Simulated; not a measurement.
## A series of single points on Ge$_{8}$F

System: Ge$_{8}$F (slab, 9 atoms in the cell).
Method: DFT PBE+D3(BJ), scalar-relativistic, plane waves, PAW, PAW set soft_1, spin-polarised.

The 5 runs differ only in the geometry, by a shift of atoms along one path in a fixed cell. The shift s is measured from run 3: F9 moves along the Cartesian direction (−0.50, 0.87, 0.00).

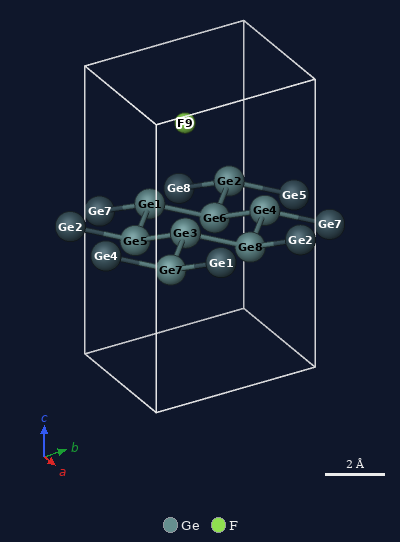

Figure 1. The structure of run 3 (ball-and-stick view of the cell of the calculation, with the vacuum cut short, seen slightly off an axis; neighbours outside the cell are drawn fainter; atoms are numbered from 1 in the order of the input). An atom can appear more than once, as a periodic image.

## Input of run 3
```yaml
crystal:
  lattice:
    - [8.0453790286, 0.0, 0.0]
    - [-4.0226895143, 6.9675026219, 0.0]
    - [0.0, 0.0, 17.7842610465]
  atoms:
    - { symbol: Ge, position: [0.1666666667, 0.3333333333, 0.2633936285] }
    - { symbol: Ge, position: [0.1666666667, 0.8333333333, 0.2633936285] }
    - { symbol: Ge, position: [0.6666666667, 0.3333333333, 0.2633936285] }
    - { symbol: Ge, position: [0.6666666667, 0.8333333333, 0.2633936285] }
    - { symbol: Ge, position: [0.3333333333, 0.1666666667, 0.224917976] }
    - { symbol: Ge, position: [0.3333333333, 0.6666666667, 0.224917976] }
    - { symbol: Ge, position: [0.8333333333, 0.1666666667, 0.224917976] }
    - { symbol: Ge, position: [0.8333333333, 0.6666666667, 0.224917976] }
    - { symbol: F, position: [0.1666666667, 0.5555555556, 0.4039673635], spin: 1.0 }
basis:
  ecutwfc: 420
kpoints:
  mp_grid: { grid: [6, 6, 1] }
hamiltonian:
  xc: pbe
  pseudopotentials: { kind: paw, paw: { folder: soft_1 } }
  dispersion: d3bj
scf:
  occupations: { method: gaussian, width: 0.1 }
output:
  forces: true
  eigenvalues: true
  populations: true
magnetization:
  spin_polarized: true
efield:
  axis: 3
  dipole_correction: true
  ramp_width: 0.04
```

Command:
```bash
dft run input.yaml --threads 2 --pin off --max-ram 6144MiB --backend cpu --events-out ev --progress --plain --runs-dir out
```

Run 2 differs from it as follows:
```diff
-    - { symbol: F, position: [0.1666666667, 0.5555555556, 0.4039673635], spin: 1.0 }
+    - { symbol: F, position: [0.1666666667, 0.4444444444, 0.4039673635], spin: 1.0 }
```

## Results, with one run withheld

| run | shift s of F9 (Å) | free energy per atom, from the lowest run given (meV) | force along the path (eV/Å) |
| --- | --- | --- | --- |
| 1 | −1.7879 | 0.00 | 0.000 |
| 2 | −0.8939 | ? | ? |
| 3 | 0.0000 | 68.08 | −0.151 |
| 4 | 0.8939 | 53.88 | 0.405 |
| 5 | 1.7879 | 8.72 | 0.335 |

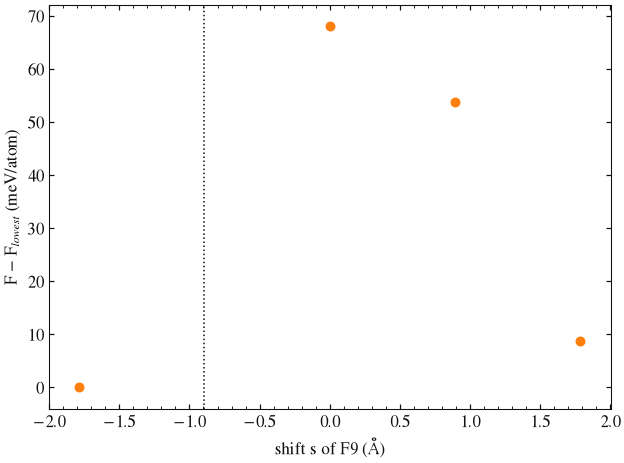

Figure 2. Free energy per atom of the runs given; the dotted line marks run 2.

What should run 2 give?

A quadratic polynomial in the coordinate, fitted to the 4 runs given, misses them by at most 0.26 meV per atom. With x = s − 0.2235, it reads F = 67.427 − 6.4856 x − 19.882 x² (meV per atom). At run 2 it gives 49.85 meV per atom, and the run itself gives 30.45. The slope of the fit gives a force −dF/ds of −0.342 eV/Å along the path (summed over the atoms that move), and the printed forces give −0.501 eV/Å. The fit has no minimum inside this range. The fit misses that run by 19.40 meV per atom.

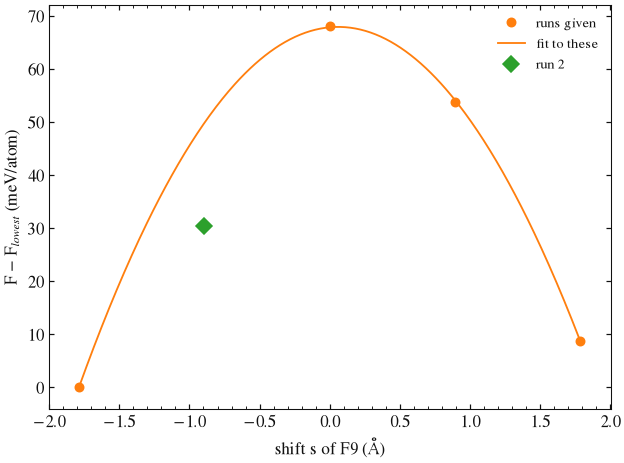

Figure 3. The fit and the withheld run.

## Output, shortened to warnings, some set-up lines, iterations and results (run 2)
```
WARN: the starting moments were not kept: the SCF closed with an absolute magnetisation of 3.7e-4 μB, where they sum to 1 μB in size (1 site). That is at most 0.1 of that sum. Measured as dr2_m measures the in/out step, that magnetisation stands 5.7e-8 eV from none, at or under the dr2_threshold of 1.0e-7 eV: it is no larger than a step whose dr2_m would equal this threshold. The system may hold …
Basis set: ecut = 420 eV, 19589 PW (Γ), exchange–correlation on 108×108×240 points (8 copies of the dense FFT grid, shifted against one another)
Symmetry: 1 space group operations
k-points: 20 of 36 (time reversal used)
[...]
SCF iter   1: F=—  HF=-35166.433049 eV  |F-HF|=—  |Δ(HF+E_count)|=         —  Δρ=2.35e-2 (↑7.01e-3 ↓2.35e-2)  dr2=9.65e0  dr2_m=1.14e0  M=0.014 μB ∫|m|=0.151 μB  β_m=0.30  …
SCF iter   2: F=—  HF=-35164.148622 eV  |F-HF|=—  |Δ(HF+E_count)|=    2.28e0  Δρ=9.96e-3 (↑9.96e-3 ↓7.74e-3)  dr2=1.48e0  dr2_m=2.94e-1  M=0.279 μB ∫|m|=0.407 μB  β_m=0.30  …
SCF iter   3: F=—  HF=-35163.969360 eV  |F-HF|=—  |Δ(HF+E_count)|=   1.79e-1  Δρ=6.43e-3 (↑6.43e-3 ↓6.30e-3)  dr2=7.29e-1  dr2_m=2.11e-1  M=0.217 μB ∫|m|=0.330 μB  β_m=0.30  …
SCF iter   4: F=—  HF=-35164.232262 eV  |F-HF|=—  |Δ(HF+E_count)|=   2.63e-1  Δρ=1.88e-2 (↑5.93e-3 ↓1.88e-2)  dr2=9.50e0  dr2_m=4.29e-1  M=0.979 μB ∫|m|=1.090 μB  β_m=1.00  …
SCF iter   5: F=—  HF=-35163.749783 eV  |F-HF|=—  |Δ(HF+E_count)|=   4.82e-1  Δρ=9.19e-3 (↑9.05e-3 ↓9.19e-3)  dr2=3.34e0  dr2_m=1.21e-1  M=0.881 μB ∫|m|=0.963 μB  β_m=0.30  …
[... 30 lines ...]
SCF iter  36: F=—  HF=-35163.871708 eV  |F-HF|=—  |Δ(HF+E_count)|=   2.01e-7  Δρ=1.41e-6 (↑1.41e-6 ↓7.79e-7)  dr2=4.12e-8  dr2_m=1.89e-9  M=0.005 μB ∫|m|=0.006 μB  β_m=0.85  …
SCF iter  37: F=—  HF=-35163.871708 eV  |F-HF|=—  |Δ(HF+E_count)|=   7.37e-8  Δρ=8.88e-7 (↑8.88e-7 ↓7.47e-7)  dr2=2.92e-8  dr2_m=5.22e-10  M=0.002 μB ∫|m|=0.002 μB  β_m=0.90  …
SCF iter  38: F=—  HF=-35163.871708 eV  |F-HF|=—  |Δ(HF+E_count)|=   6.87e-9  Δρ=2.13e-7 (↑2.13e-7 ↓1.73e-7)  dr2=3.40e-10  dr2_m=2.97e-10  M=0.000 μB ∫|m|=0.000 μB  β_m=0.95 …
SCF iter  39: F=-35163.871708 eV  HF=-35163.871708 eV  |F-HF|=1.50e-9  |Δ(HF+E_count)|=   1.21e-9  Δρ=2.26e-7 (↑2.23e-7 ↓2.26e-7)  dr2=2.13e-9  dr2_m=4.40e-11  M=0.000 μB …
SCF 1 converged in 39 iterations: F = -35163.871708 eV  dr2 = 2.13e-9
WARN: the starting moments were not kept: the SCF closed with an absolute magnetisation of 3.7e-4 μB, where they sum to 1 μB in size (1 site). That is at most 0.1 of that sum. Measured as dr2_m measures the in/out step, that magnetisation stands 5.7e-8 eV from none, at or under the dr2_threshold of …
SCF converged after 39 iterations
Magnetization: 0.0003 μB (59.5001 up, 59.4999 down)
Absolute magnetization: 0.0004 μB (∫|ρ↑−ρ↓|, with the PAW one-centre terms)
Spin contamination: 0.0000 ħ² per cell (⟨S²⟩ above its minimum at these occupations)
Per-site moments (μB) at R_I (Å): [(4.270928640054429e-6, 0.9987461965930888), (-1.5988824693145752e-6, 0.998746196593089), (-3.390431110712388e-7, 0.9987461965930888), (-3.5055084686478967e-6, 0.9987461965930893), (7.447404345152774e-6, 0.9987461965930888), (2.084793971519514e-5, …
Free energy (F): -35163.871708 eV
Harris-Foulkes:  -35163.871708 eV  (|F-HF|=1.50e-9)
Internal energy: -35163.850582 eV  (E = F + TS)
E sigma→0 (E₀):  -35163.861145 eV
Entropy (-TS):   -0.021126 eV (-2.347 meV/atom)
Fermi energy:    -3.451457 eV
[...]
```

Timing: 5 timed runs behind this (PBE+D3(BJ) single point; inputs of 9 atoms) took 29 s to 2.1 min of wall time each (median 96 s), on 2 threads of AMD EPYC 9R45 (Zen 5). The hosts were shared, and the program was a development build.
